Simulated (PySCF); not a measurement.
## A study: C₄H₅B, SMILES `B1C=CC=C1`

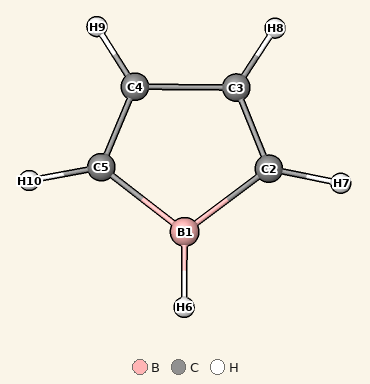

The molecule, with its atoms numbered as below. No frequency check shows the geometry to be a minimum.

Geometry (Å), atoms numbered from 1:

```
B1       0.0033    1.3315    0.0000
C2      -1.2288    0.3484    0.0000
C3      -0.7457   -0.8976    0.0000
C4       0.7418   -0.9005    0.0000
C5       1.2298    0.3436    0.0000
H6       0.0064    2.4965    0.0000
H7      -2.2847    0.5661    0.0000
H8      -1.3101   -1.8176    0.0000
H9       1.3026   -1.8227    0.0000
H10      2.2865    0.5571    0.0000
```

## 1. Localised orbitals

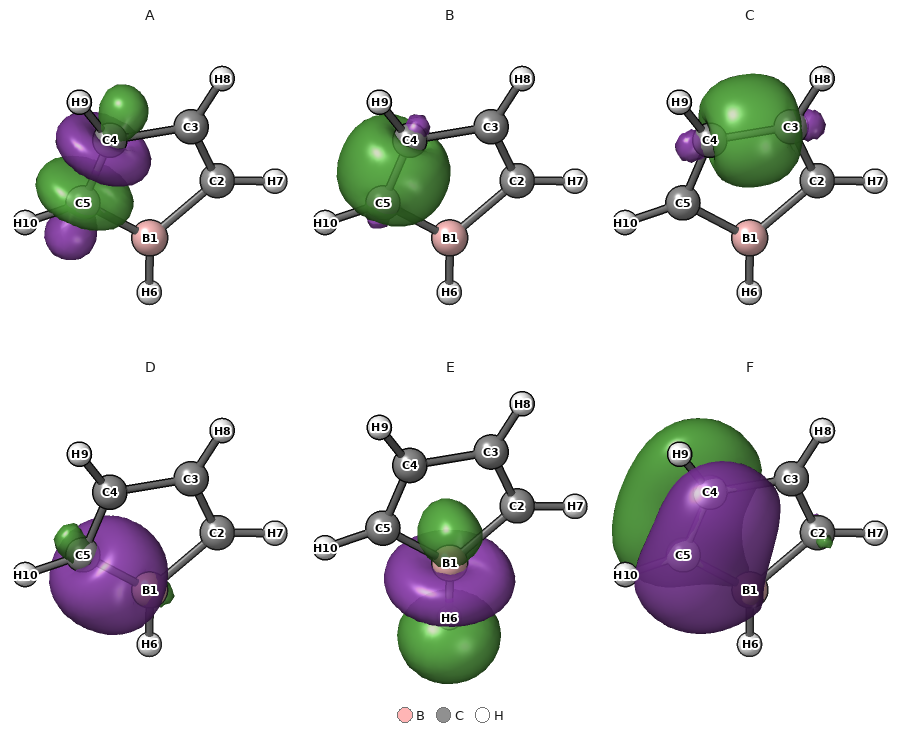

Intrinsic bond orbitals (IBO), occupied and valence-virtual; each surface holds about 85 % of the orbital's density. Energies are diagonal elements of the Fock matrix.

Computed with PySCF, M06-2X/def2-TZVP, geometry: GFN2-xTB. This is a single-reference result, which may miss multireference character in this system.

> Identify each orbital.

By panel:
- A: σ* orbital C5–C4 (C5 51 %, C4 49 %; 18.5 eV)
- B: σ bond C4–C5 (C4 50 %, C5 49 %; −19.0 eV)
- C: σ bond C4–C3 (C4 50 %, C3 50 %; −17.0 eV)
- D: σ bond C5–B1 (C5 58 %, B1 40 %; −14.2 eV)
- E: σ* orbital H6–B1 (H6 51 %, B1 49 %; 14.1 eV)
- F: π bond C5–C4 (C5 49 %, C4 46 %, B1 4 %; −9.4 eV)

> How do all the valence pairs divide up?

12 pairs: 10 σ bonds and 2 two-centre π bonds.

## 2. Magnetic shielding

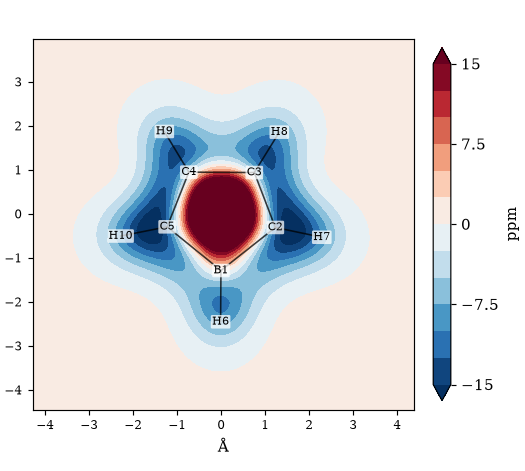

NICSzz (the component normal to the ring) 1.0 Å above the plane of the 5-membered ring B1/C2/C3/C4/C5; GIAO shieldings; atoms are projected onto the map; negative values mean shielding.

Method: B3LYP/6-31G*; geometry: GFN2-xTB; program: PySCF. This is a single-reference result, which may miss multireference character in this system.

> Classify the ring and give its NICS values.

It is strongly paratropic (antiaromatic): NICS(0) = +23.1, NICS(1) = +14.3, NICS(1)zz = +46.7 ppm.

## 3. Stretching a bond

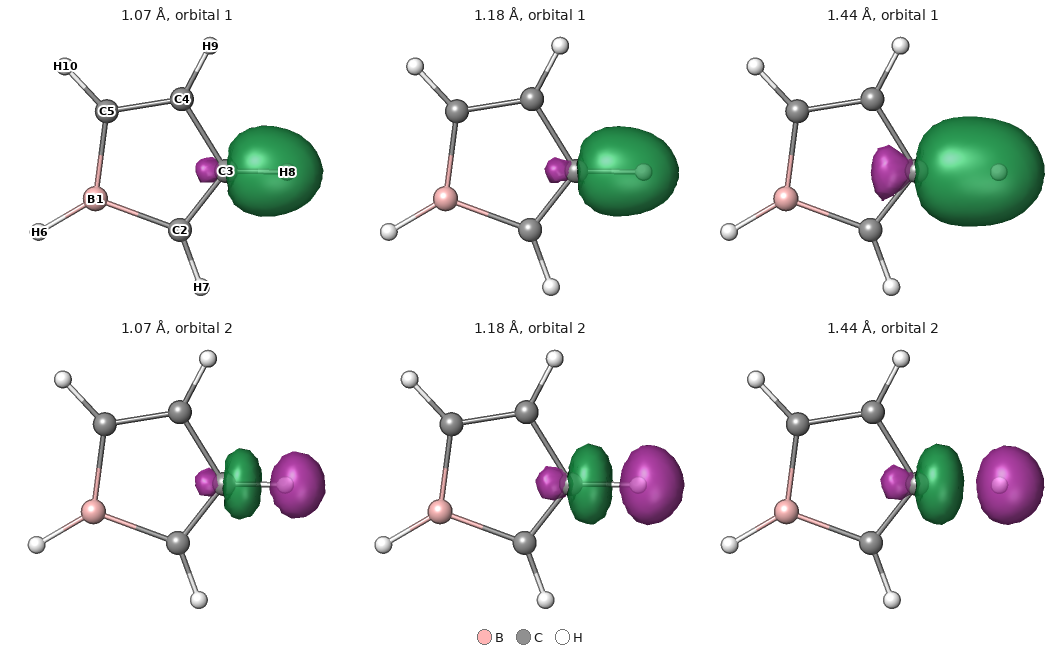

Rigid stretch of the C3–H8 bond. The two CASSCF(2,2) natural orbitals nearest half filling (orbital 1 the more occupied).

PySCF calculation, 6-31G* basis, gas phase; geometry: GFN2-xTB.

> How do the occupations change along the stretch?

1.07 Å: 1.98 and 0.02; 1.18 Å: 1.98 and 0.02; 1.44 Å: 1.95 and 0.05. At the longest distance computed (3.00 Å) they are 1.27 and 0.73, and the effective number of unpaired electrons is 1.7.

UHF's ⟨S²⟩ passes 1 along the scan (up to 1.80), so it also polarises electrons outside the stretched bond; its energy lowering isn't due to that bond alone.

UHF already breaks spin symmetry near equilibrium here (⟨S²⟩ = 0.73 at 1.07 Å), for reasons apart from this bond.

> How much energy does the stretch cost?

By CASSCF, 4.6 eV from the lowest point of the scan (1.07 Å) to 3.00 Å; RHF gives 7.9 eV from its own lowest point. The fragments aren't relaxed and dynamic correlation is missing, so this isn't a bond dissociation energy.

Timing: 3 timed runs behind this (inputs of 10 atoms) took 13 s to 3.1 min of wall time each, on one thread of Arm Neoverse V1. The hosts were shared with other jobs.
